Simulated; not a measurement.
# LiMo2: one candidate structure, part 2 of 4

Aim: relax LiMo2 from this start, cadmium chloride type (R-3m, No. 166), and see where it ends.

DFT PBE, scalar-relativistic, plane waves, PAW. The steps go on from the part before.

### 3 Rough relaxation on the coarse mesh

File input.yaml:

```yaml
crystal:
  lattice:
    - [1.6018775074, 0.9248444101, 4.8380798531]
    - [-1.6018775074, 0.9248444101, 4.8380798531]
    - [0.0, -1.8496888202, 4.8380798531]
  atoms:
    - { symbol: Li, position: [0.0, 0.0, 0.0] }
    - { symbol: Mo, position: [0.75, 0.75, 0.75] }
    - { symbol: Mo, position: [0.25, 0.25, 0.25] }
basis:
  ecutwfc: 420
kpoints:
  mp_grid: { grid: [6, 6, 6] }
hamiltonian:
  xc: pbe
scf:
  occupations: { method: gaussian, width: 0.1 }
  lower_state_search: "off"
output:
  forces: true
  stress: true
  eigenvalues: true
relax:
  adjacent_minimum: "off"
  f_tol: 0.04
  max_steps: 70
  cell: { stress_tol: 0.4 }
```

On the command line:

```
$ dft run input.yaml --threads 1 --pin off --max-ram 2560MiB --backend cpu --events-out ev --progress --plain --runs-dir out
```

Standard output:

```text
Warning: RAYON_NUM_THREADS=1 ignored (pool sized by the plan → 1); use --threads N
basis.fft_grid_basis auto: the FFT boxes are laid along the combinations [[1, 0, -1], [0, 1, -1], [0, 0, 1]] of the cell's own vectors, 3.204, 3.204 and 5.180 Å long. The dense box has 24×24×36 points. Along the cell's own vectors, as sized, it would have 36×36×36, 2.25 times as many. Of the 12 symmetry operations that the crystal satisfies within crystal.symmetry.tolerance (time reversal apart; of a slab, those that keep its plane) the dense box along the cell's own vectors carries 12, and the one as laid loses 8 of those. basis.fft_grid_basis: typed keeps the cell's own vectors: state it where this run's energies or levels are differenced outside the engine with another run's, or held beside a run that keeps those vectors.
Engine: dft, aarch64-unknown-linux-gnu
Pseudopotentials: kind: paw
Pseudopotential: Li, paw, valence charge 3, recommended cutoff 420 eV (normal), Li.paw
Pseudopotential: Mo, paw, valence charge 14, recommended cutoff 420 eV (normal), Mo.paw
Functional definition: PBE
  parameter kappa = 0.804
  parameter beta = 0.06672455060314922
  exchange = pbe_x(kappa = kappa, mu = beta*pi^2/3)
  correlation = pbe_c(beta = beta)
Crystal: 3 atoms, lattice volume = 43.005 Å³
Basis set: ecut = 420 eV, 863 PW (Γ), FFT grids on a1−a3, a2−a3, a3, exchange–correlation on 48×48×72 points (8 copies of the dense FFT grid, shifted against one another)
Bands: 20, of which v1, the nominal top of the filled ones, is band 16 counted from 1 (15 counted from 0)
Symmetry: 12 space group operations
Space group: R-3m (ITA 166), of the structure as read, at distance tolerance 3.5e-5 Å
k-points: 32 of 216
Non-local potential: Li, projectors of the file, l = 0: 3, l = 1: 2, l = 2: 1
Non-local potential: Mo, projectors of the file, l = 0: 3, l = 1: 2, l = 2: 2, l = 3: 1
PAW form: soft (Blöchl's): semilocal exchange-correlation on the pseudo side does not see the compensation charge
PAW one-centre angular grid: Li, 110 points (default); XC on 64 Gauss nodes
PAW one-centre angular grid: Mo, 590 points (default); XC on 64 Gauss nodes
Initial density: superposition of atomic densities (neutral atoms: chi_scale 0, normalization atom), corrected by the library's trained network
Initial wavefunctions: pseudopotential atomic-orbital guess
Functional: x = pbe(κ = 0.804, μ = 0.2195149727645171), c = pbe(β = 0.06672455060314922)
SCF iter   1: F=—  HF=-10111.982942 eV  |F-HF|=—  |Δ(HF+E_count)|=         —  Δρ=1.35e-2  dr2=9.84e-2  ethr=1.77e-3  ⟨swp⟩=5.3  Hψ=2723  notcnv=0
preconditioner: auto → Kerker (q_TF=auto, 2.583 Å⁻¹)  [metal: Δε(μ)=0.046 eV  Ē_g=3.487 eV  σ=0.100 eV  W_gap=0.24  n_scr=14 (ndim 8)  ℏωp=20.4 eV  f_vac=0.000  D(μ)=4.36/eV (n_scr^D=60)]
SCF iter   2: F=—  HF=-10111.967125 eV  |F-HF|=—  |Δ(HF+E_count)|=   1.58e-2  Δρ=7.18e-3  dr2=3.60e-2  ethr=3.17e-4  ⟨swp⟩=1.0  Hψ=896  notcnv=0
SCF iter   3: F=—  HF=-10111.958876 eV  |F-HF|=—  |Δ(HF+E_count)|=   8.25e-3  Δρ=8.56e-4  dr2=6.00e-4  ethr=1.16e-4  ⟨swp⟩=2.0  Hψ=838  notcnv=0
SCF iter   4: F=—  HF=-10111.958746 eV  |F-HF|=—  |Δ(HF+E_count)|=   1.31e-4  Δρ=2.40e-4  dr2=1.77e-5  ethr=1.93e-6  ⟨swp⟩=2.0  Hψ=850  notcnv=0
SCF iter   5: F=—  HF=-10111.958737 eV  |F-HF|=—  |Δ(HF+E_count)|=   8.38e-6  Δρ=4.20e-5  dr2=5.51e-7  ethr=5.72e-8  ⟨swp⟩=2.3  Hψ=1019  notcnv=0
SCF iter   6: F=-10111.958737 eV  HF=-10111.958737 eV  |F-HF|=5.69e-9  |Δ(HF+E_count)|=   8.25e-8  Δρ=7.17e-6  dr2=1.94e-8  ethr=3.23e-10  ⟨swp⟩=5.2  Hψ=2769  notcnv=0
SCF 1 converged in 6 iterations: F = -10111.958737 eV  dr2 = 1.94e-8
relax step   1: F+E_penalty+E_count = -10111.95873718 eV  Δ(F+E_penalty+E_count) = +0.000e0 eV  max|allowed force component| = 2.865e0 eV/Å  Δτ_max = 0.0000 Å  P = +3.131 GPa  Ω = 43.005 Å³  (6 SCF iters, dr2 threshold 1.00e-7 eV, accepted)
Crystal: 3 atoms, lattice volume = 40.675 Å³
Basis set: ecut = 420 eV, 807 PW (Γ), FFT grids on a1−a3, a2−a3, a3, exchange–correlation on 48×48×72 points (8 copies of the dense FFT grid, shifted against one another)
Initial density: handed on by an earlier stage of this run
Initial wavefunctions: those handed on with the density
iter 1 solved again at ethr=1.48e-3 eV; its pass at ethr=3.10e-3 eV (dr2=4.58e-1 eV) is discarded
SCF iter   1: F=—  HF=-10113.236393 eV  |F-HF|=—  |Δ(HF+E_count)|=         —  Δρ=3.08e-2  dr2=4.63e-1  ethr=1.48e-3  ⟨swp⟩=1.0  Hψ=3653  notcnv=0
preconditioner: auto → Kerker (q_TF=auto, 2.608 Å⁻¹)  [metal: Δε(μ)=0.086 eV  Ē_g=3.910 eV  σ=0.100 eV  W_gap=0.39  n_scr=14 (ndim 8)  ℏωp=21.0 eV  f_vac=0.000  D(μ)=2.46/eV (n_scr^D=28)]
SCF iter   2: F=—  HF=-10113.190438 eV  |F-HF|=—  |Δ(HF+E_count)|=   4.60e-2  Δρ=1.83e-2  dr2=1.92e-1  ethr=1.48e-3  ⟨swp⟩=1.0  Hψ=640  notcnv=0
SCF iter   3: F=—  HF=-10113.156814 eV  |F-HF|=—  |Δ(HF+E_count)|=   3.36e-2  Δρ=2.17e-3  dr2=2.07e-3  ethr=6.21e-4  ⟨swp⟩=2.0  Hψ=990  notcnv=0
SCF iter   4: F=—  HF=-10113.156359 eV  |F-HF|=—  |Δ(HF+E_count)|=   4.56e-4  Δρ=4.82e-4  dr2=9.43e-5  ethr=6.67e-6  ⟨swp⟩=2.0  Hψ=852  notcnv=0
SCF iter   5: F=—  HF=-10113.156343 eV  |F-HF|=—  |Δ(HF+E_count)|=   1.56e-5  Δρ=1.11e-4  dr2=4.22e-6  ethr=3.04e-7  ⟨swp⟩=2.0  Hψ=822  notcnv=0
SCF iter   6: F=-10113.156343 eV  HF=-10113.156343 eV  |F-HF|=2.50e-8  |Δ(HF+E_count)|=   2.18e-7  Δρ=1.85e-5  dr2=1.15e-7  ethr=9.68e-10  ⟨swp⟩=5.1  Hψ=2758  notcnv=0
SCF 2 converged in 6 iterations: F = -10113.156343 eV  dr2 = 1.15e-7
relax step   2: F+E_penalty+E_count = -10113.15634280 eV  Δ(F+E_penalty+E_count) = -1.198e0 eV  max|allowed force component| = 3.492e0 eV/Å  Δτ_max = 0.1951 Å  P = +9.660 GPa  Ω = 40.675 Å³  energy of the carried Pulay correction = +4.949e-4 eV  (6 SCF iters, dr2 threshold 3.00e-7 eV, accepted)
Crystal: 3 atoms, lattice volume = 41.924 Å³
Basis set: ecut = 420 eV, 843 PW (Γ), FFT grids on a1−a3, a2−a3, a3, exchange–correlation on 48×48×72 points (8 copies of the dense FFT grid, shifted against one another)
iter 1 solved again at ethr=2.81e-3 eV; its pass at ethr=3.10e-3 eV (dr2=8.71e-1 eV) is discarded
SCF iter   1: F=—  HF=-10114.223927 eV  |F-HF|=—  |Δ(HF+E_count)|=         —  Δρ=3.50e-2  dr2=8.67e-1  ethr=2.81e-3  ⟨swp⟩=1.0  Hψ=3480  notcnv=0
preconditioner: auto → Kerker (q_TF=auto, 2.594 Å⁻¹)  [metal: Δε(μ)=0.077 eV  Ē_g=4.410 eV  σ=0.100 eV  W_gap=0.41  n_scr=14 (ndim 8)  ℏωp=20.7 eV  f_vac=0.000  D(μ)=2.20/eV (n_scr^D=22)]
SCF iter   2: F=—  HF=-10114.116427 eV  |F-HF|=—  |Δ(HF+E_count)|=   1.07e-1  Δρ=2.08e-2  dr2=3.56e-1  ethr=2.80e-3  ⟨swp⟩=1.9  Hψ=727  notcnv=0
SCF iter   3: F=—  HF=-10114.044204 eV  |F-HF|=—  |Δ(HF+E_count)|=   7.22e-2  Δρ=3.10e-3  dr2=5.33e-3  ethr=1.15e-3  ⟨swp⟩=2.0  Hψ=981  notcnv=0  defer=1
SCF iter   4: F=—  HF=-10114.043182 eV  |F-HF|=—  |Δ(HF+E_count)|=   1.02e-3  Δρ=7.82e-4  dr2=3.04e-4  ethr=1.72e-5  ⟨swp⟩=1.8  Hψ=1050  notcnv=0  defer=2
SCF iter   5: F=—  HF=-10114.043141 eV  |F-HF|=—  |Δ(HF+E_count)|=   4.05e-5  Δρ=1.60e-4  dr2=1.04e-5  ethr=9.81e-7  ⟨swp⟩=2.1  Hψ=837  notcnv=0  defer=2
SCF iter   6: F=—  HF=-10114.043145 eV  |F-HF|=—  |Δ(HF+E_count)|=   3.14e-6  Δρ=3.15e-5  dr2=3.83e-7  ethr=3.34e-8  ⟨swp⟩=2.2  Hψ=1015  notcnv=0  defer=2
SCF iter   7: F=-10114.043145 eV  HF=-10114.043145 eV  |F-HF|=6.44e-9  |Δ(HF+E_count)|=   5.41e-8  Δρ=7.48e-6  dr2=2.49e-8  ethr=9.68e-10  ⟨swp⟩=4.9  Hψ=2185  notcnv=0
SCF 3 converged in 7 iterations: F = -10114.043145 eV  dr2 = 2.49e-8
relax step   3: F+E_penalty+E_count = -10114.04314456 eV  Δ(F+E_penalty+E_count) = -8.868e-1 eV  max|allowed force component| = 3.596e-1 eV/Å  Δτ_max = 0.1949 Å  P = +16.321 GPa  Ω = 41.924 Å³  energy of the carried Pulay correction = +2.263e-4 eV  (7 SCF iters, dr2 threshold 3.00e-7 eV, accepted)
[... from here on, the SCF cycles and remarks between the steps are left out ...]
relax step   4: F+E_penalty+E_count = -10114.40306522 eV  Δ(F+E_penalty+E_count) = -3.599e-1 eV  max|allowed force component| = 6.336e-1 eV/Å  Δτ_max = 0.0472 Å  P = +4.042 GPa  Ω = 46.099 Å³  energy of the carried Pulay correction = -6.170e-4 eV  (6 SCF iters, dr2 threshold 3.00e-7 eV, accepted)
relax step   5: F+E_penalty+E_count = -10114.59762346 eV  Δ(F+E_penalty+E_count) = -1.946e-1 eV  max|allowed force component| = 7.451e-1 eV/Å  Δτ_max = 0.0614 Å  P = +5.123 GPa  Ω = 47.724 Å³  energy of the carried Pulay correction = -9.243e-4 eV  (6 SCF iters, dr2 threshold 3.00e-7 eV, accepted)
relax step   6: F+E_penalty+E_count = -10114.76205052 eV  Δ(F+E_penalty+E_count) = -1.644e-1 eV  max|allowed force component| = 5.753e-1 eV/Å  Δτ_max = 0.0107 Å  P = -0.253 GPa  Ω = 48.971 Å³  energy of the carried Pulay correction = -1.153e-3 eV  (6 SCF iters, dr2 threshold 3.00e-7 eV, accepted)
relax step   7: F+E_penalty+E_count = -10114.91723150 eV  Δ(F+E_penalty+E_count) = -1.552e-1 eV  max|allowed force component| = 1.797e-1 eV/Å  Δτ_max = 0.0345 Å  P = +1.890 GPa  Ω = 49.527 Å³  energy of the carried Pulay correction = -1.253e-3 eV  (6 SCF iters, dr2 threshold 3.00e-7 eV, accepted)
relax step   8: F+E_penalty+E_count = -10115.02064304 eV  Δ(F+E_penalty+E_count) = -1.034e-1 eV  max|allowed force component| = 3.929e-2 eV/Å  Δτ_max = 0.0114 Å  P = +1.371 GPa  Ω = 50.064 Å³  energy of the carried Pulay correction = -1.348e-3 eV  (6 SCF iters, dr2 threshold 3.00e-7 eV, accepted)
relax step   9: F+E_penalty+E_count = -10115.07220961 eV  Δ(F+E_penalty+E_count) = -5.157e-2 eV  max|allowed force component| = 1.136e-1 eV/Å  Δτ_max = 0.0162 Å  P = +0.185 GPa  Ω = 50.955 Å³  energy of the carried Pulay correction = -1.504e-3 eV  (6 SCF iters, dr2 threshold 3.00e-7 eV, accepted)
relax step  10: F+E_penalty+E_count = -10115.07710598 eV  Δ(F+E_penalty+E_count) = -4.896e-3 eV  max|allowed force component| = 2.708e-2 eV/Å  Δτ_max = 0.0004 Å  P = +0.054 GPa  Ω = 50.879 Å³  energy of the carried Pulay correction = -1.491e-3 eV  (6 SCF iters, dr2 threshold 3.00e-7 eV, accepted)
relax step  11: F+E_penalty+E_count = -10115.14188199 eV  Δ(F+E_penalty+E_count) = -6.478e-2 eV  max|allowed force component| = 2.290e-2 eV/Å  Δτ_max = 0.0000 Å  P = +1.787 GPa  Ω = 50.879 Å³  stress off target by 4.69e0 GPa  SCF on the basis re-selected at this cell (its energy is not comparable with the rows above)  (7 SCF iters)
relax step  12: F+E_penalty+E_count = -10115.17206556 eV  Δ(F+E_penalty+E_count) = -3.018e-2 eV  max|allowed force component| = 1.079e-1 eV/Å  Δτ_max = 0.0089 Å  P = +0.651 GPa  Ω = 51.740 Å³  energy of the carried Pulay correction = -1.713e-4 eV  (6 SCF iters, dr2 threshold 3.00e-7 eV, accepted)
relax step  13: F+E_penalty+E_count = -10115.18439473 eV  Δ(F+E_penalty+E_count) = -1.233e-2 eV  max|allowed force component| = 1.226e-1 eV/Å  Δτ_max = 0.0195 Å  P = +0.777 GPa  Ω = 52.805 Å³  energy of the carried Pulay correction = -3.985e-4 eV  (6 SCF iters, dr2 threshold 3.00e-7 eV, accepted)
relax step  14: F+E_penalty+E_count = -10115.18463524 eV  Δ(F+E_penalty+E_count) = -2.405e-4 eV  max|allowed force component| = 3.784e-2 eV/Å  Δτ_max = 0.0002 Å  P = -0.539 GPa  Ω = 53.313 Å³  energy of the carried Pulay correction = -5.112e-4 eV  (6 SCF iters, dr2 threshold 3.00e-7 eV, accepted)
relax step  15: F+E_penalty+E_count = -10115.18516092 eV  Δ(F+E_penalty+E_count) = -5.257e-4 eV  max|allowed force component| = 6.524e-4 eV/Å  Δτ_max = 0.0012 Å  P = +0.008 GPa  Ω = 53.021 Å³  energy of the carried Pulay correction = -4.458e-4 eV  (6 SCF iters, dr2 threshold 3.00e-7 eV, accepted)
Basis set: ecut = 420 eV, 1053 PW (Γ), FFT grids on a1−a3, a2−a3, a3, exchange–correlation on 48×48×96 points (8 copies of the dense FFT grid, shifted against one another)
iter 1 solved again at ethr=7.97e-7 eV; its pass at ethr=3.10e-3 eV (dr2=2.47e-4 eV) is discarded
SCF iter   1: F=—  HF=-10115.185507 eV  |F-HF|=—  |Δ(HF+E_count)|=         —  Δρ=2.22e-4  dr2=1.25e-6  ethr=7.97e-7  ⟨swp⟩=2.9  Hψ=4282  notcnv=0
preconditioner: auto → none  [insulator: Δε(μ)=0.122 eV  Ē_g=4.104 eV  σ=0.100 eV  W_gap=0.58  n_scr=16 (ndim 8)  ℏωp=18.4 eV  f_vac=0.000  D(μ)=1.01/eV (n_scr^D=2)  ε∞_Penn≈21.1]
SCF iter   2: F=—  HF=-10115.185582 eV  |F-HF|=—  |Δ(HF+E_count)|=   7.47e-5  Δρ=1.10e-4  dr2=2.75e-7  ethr=4.03e-9  ⟨swp⟩=2.3  Hψ=1113  notcnv=0
SCF iter   3: F=—  HF=-10115.185609 eV  |F-HF|=—  |Δ(HF+E_count)|=   2.69e-5  Δρ=9.41e-6  dr2=4.66e-8  ethr=8.87e-10  ⟨swp⟩=2.0  Hψ=1070  notcnv=0
SCF iter   4: F=—  HF=-10115.185609 eV  |F-HF|=—  |Δ(HF+E_count)|=   1.45e-7  Δρ=3.83e-6  dr2=1.38e-8  ethr=1.50e-10  ⟨swp⟩=2.0  Hψ=851  notcnv=0
iter 5 did not close the SCF: its close was put off for the readings that it lacked (scf_convergence_deferred on its scf_iter line)
SCF iter   5: F=-10115.185609 eV  HF=-10115.185609 eV  |F-HF|=2.08e-9  |Δ(HF+E_count)|=   1.83e-8  Δρ=1.30e-6  dr2=8.08e-10  ethr=4.44e-11  ⟨swp⟩=2.2  Hψ=784  notcnv=0
SCF iter   6: F=-10115.185609 eV  HF=-10115.185609 eV  |F-HF|=5.64e-11  |Δ(HF+E_count)|=   2.52e-9  Δρ=2.49e-7  dr2=3.60e-11  ethr=2.61e-12  ⟨swp⟩=2.0  Hψ=1935  notcnv=0
SCF 16 converged in 6 iterations: F = -10115.185609 eV  dr2 = 3.60e-11
relax step  16: F+E_penalty+E_count = -10115.18560902 eV  Δ(F+E_penalty+E_count) = -4.481e-4 eV  max|allowed force component| = 3.368e-4 eV/Å  Δτ_max = 0.0000 Å  P = +0.002 GPa  Ω = 53.021 Å³  stress off target by 1.22e-2 GPa  SCF on the basis re-selected at this cell (its energy is not comparable with the rows above)  (6 SCF iters)
basis re-selected at this cell: Δ(F+E_penalty+E_count) = -4.481e-4 eV, ΔP = -0.006 GPa vs the last step (what re-selecting the basis moved, of the pressure what is left beyond the Pulay correction that the steps carried, after the strain that the cell walked since its last selection, with what the two solves' SCF thresholds leave and, on support functions, any second-order correction that the steps lacked; it is no measure of the basis error at this ecutwfc). The dense FFT grid was sized anew with the basis: this SCF ran on 24×24×48 points, the steps before it on 24×24×45, so part of this shift can come from that change (see relax.cell in the input reference). This SCF's stress stands 1.22e-2 GPa from its target on what of the cell is left free (relax.cell.stress_tol is 4.00e-1 GPa) and its largest allowed force component is 3.37e-4 eV/Å (relax.f_tol is 4.00e-2 eV/Å): within both
SCF converged after 6 iterations
Free energy (F): -10115.185609 eV
Harris-Foulkes:  -10115.185609 eV  (|F-HF|=5.64e-11)
Internal energy: -10115.180577 eV  (E = F + TS)
E sigma→0 (E₀):  -10115.183093 eV
Entropy (-TS):   -0.005032 eV (-1.677 meV/atom)
Fermi energy:    12.431603 eV
--- Per-component energies (eV) ---
  E_band       = -398.055346
  E_kinetic    = 904.030766
  E_local      = -3416.521683  (includes V_loc(G=0)·N_el)
  E_nonlocal   = 256.173643
  E_hartree    = 1314.991256
  E_xc         = -375.873285
  E_vxc        = -469.364153  (∫ρ·V_xc dr)
  E_paw        = -6424.834080  (= ΣΔE_a)
  E_vpaw       = -302.356299  (= ΣTr[D̂ρ^β])
  E_aug_tail   = 0.000094  (compensation charges beyond the density's cutoff)
  E_ewald      = -2373.147287
  E_smearing   = -0.005032  (= −TS)
  E_closure    = -0.000000  (closes the sum)
  Σ components = -10115.185609   (vs F -10115.185609, Δ=0.00e0)
--- Forces (eV/Å), atoms counted from 1 ---
  atom   1  Li    -0.00000000     0.00000000    -0.00000000
  atom   2  Mo    -0.00000000     0.00000000    -0.00033685
  atom   3  Mo     0.00000000    -0.00000000     0.00033685
  max |Σ_I F_I| component: 5.42e-20 eV/Å
--- Stress (GPa, compression-positive) ---
       -0.002565       0.000000       0.000000
        0.000000      -0.002565      -0.000000
        0.000000      -0.000000       0.012237
  P = ⅓ Tr σ = 0.0024 GPa (0.024 kbar)
--- Band table (eV; the first three rows and the last of 32) ---
  k-point 0: bands = ["-48.5970", "-48.0732", "-33.2030", "-23.1796", "-22.4759", "-22.4759", "-21.9067", "-21.9067", "-21.7987", "6.7062", "7.7273", "10.4612", "10.4612", "10.5627", "10.5627", "10.7355", "11.3739", "14.3826", "14.3826", "15.4536"]
  k-point 1: bands = ["-48.5522", "-48.0897", "-33.1999", "-23.1747", "-22.7025", "-22.5437", "-21.9612", "-21.8962", "-21.7355", "7.4533", "8.2831", "9.6750", "9.8451", "10.6390", "11.2059", "11.4724", "12.3420", "13.5366", "14.3904", "14.5493"]
  k-point 2: bands = ["-48.4440", "-48.1410", "-33.1936", "-23.2081", "-23.0501", "-22.6657", "-21.9915", "-21.8879", "-21.7409", "8.0056", "8.9225", "9.6452", "10.6135", "10.7926", "11.2281", "12.8535", "13.1219", "13.3217", "15.0071", "15.5672"]
  k-point 31: bands = ["-48.5970", "-48.0732", "-33.2030", "-23.1796", "-22.4759", "-22.4759", "-21.9067", "-21.9067", "-21.7986", "6.9670", "7.7114", "9.3606", "10.4669", "10.4669", "10.5686", "10.5686", "12.6600", "14.3610", "14.3610", "16.1442"]
--- Relaxed structure (14 steps of the walk, 14 accepted, 2 SCFs on fresh bases) ---
  F+E_penalty+E_count = -10115.18560902 eV   max|allowed force component| = 3.368e-4 eV/Å   (the final SCF, on the basis selected at the relaxed cell)
  cell:  # Å, volume = 53.0208 Å³
    - [1.5316183188465942, 0.8842802486818433, 6.524607802757717]
    - [-1.5316183188465942, 0.8842802486818433, 6.524607802757717]
    - [-8.748408200603447e-33, -1.7685604973636866, 6.524607802757717]
  atoms:
    - { symbol: Li, position: [-1.5935830638496693e-19, -1.5935830638496693e-19, -1.5935830638496672e-19] }
    - { symbol: Mo, position: [0.7897892858970167, 0.7897892858970167, 0.7897892858970167] }
    - { symbol: Mo, position: [0.21021071410298314, 0.21021071410298314, 0.21021071410298314] }
```

It took 30 s on 1 thread of Arm Neoverse V1, shared host; peak memory 0.34 GiB.

Step by step:

| step | E - E(step 1) (eV/cell) | largest force component (eV/Å) | pressure (GPa) | volume (Å³) |
| --- | --- | --- | --- | --- |
| 1 | 0.0000 | 2.8647 | 3.13 | 43.01 |
| 2 | -1.1976 | 3.4920 | 9.66 | 40.67 |
| 3 | -2.0844 | 0.3596 | 16.32 | 41.92 |
| 4 | -2.4443 | 0.6336 | 4.04 | 46.10 |
| 5 | -2.6389 | 0.7451 | 5.12 | 47.72 |
| 6 | -2.8033 | 0.5753 | -0.25 | 48.97 |
| 7 | -2.9585 | 0.1797 | 1.89 | 49.53 |
| 8 | -3.0619 | 0.0393 | 1.37 | 50.06 |
| 9 | -3.1135 | 0.1136 | 0.19 | 50.96 |
| 10 | -3.1184 | 0.0271 | 0.05 | 50.88 |
| 11 | -3.1831 | 0.0229 | 1.79 | 50.88 |
| 12 | -3.2133 | 0.1079 | 0.65 | 51.74 |
| 13 | -3.2257 | 0.1226 | 0.78 | 52.81 |
| 14 | -3.2259 | 0.0378 | -0.54 | 53.31 |
| 15 | -3.2264 | 0.0007 | 0.01 | 53.02 |
| 16 | -3.2269 | 0.0003 | 0.00 | 53.02 |

Step 1 is the start. Steps 11, 16 each repeat the geometry before them on a plane-wave basis chosen anew, so the energy can jump there without any move.

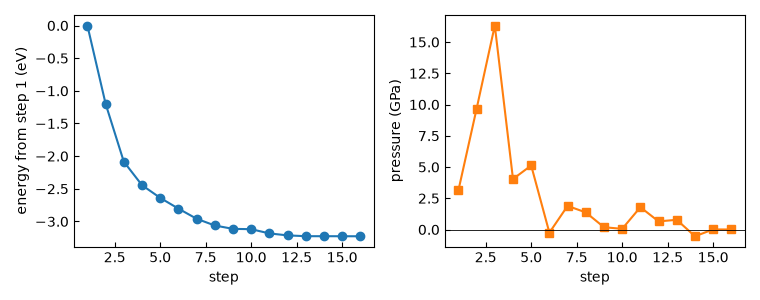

Energy and pressure along the relaxation.

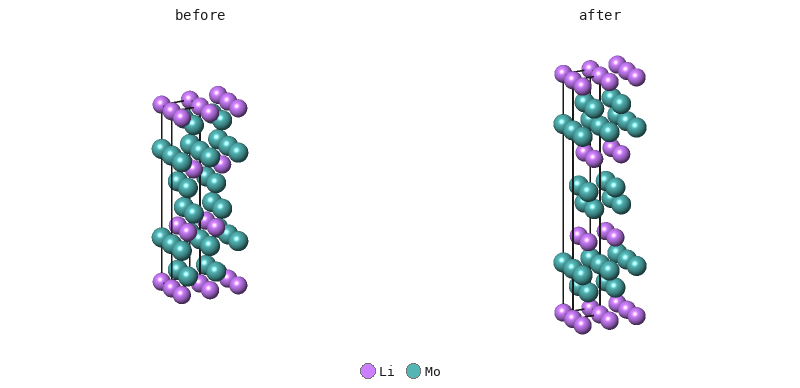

The structure before (left) and after (right) the relaxation, drawn at the same scale.

Lengths and angles in the start's conventional setting:

|  | before | after | change |
| --- | --- | --- | --- |
| a (Å) | 3.204 | 3.063 | -4.4 % |
| b (Å) | 3.204 | 3.063 | -4.4 % |
| c (Å) | 14.514 | 19.574 | +34.9 % |
| volume (Å³/atom) | 14.34 | 17.67 | +23.3 % |
| shortest distance (Å) | 2.210 | 2.456 | +11.1 % |
| space group (0.01 Å) | R-3m | R-3m | same |

Forces and stress were held to the start's 12 operations: a distortion of lower symmetry was not tested.

(Continued in part 3 of 4.)
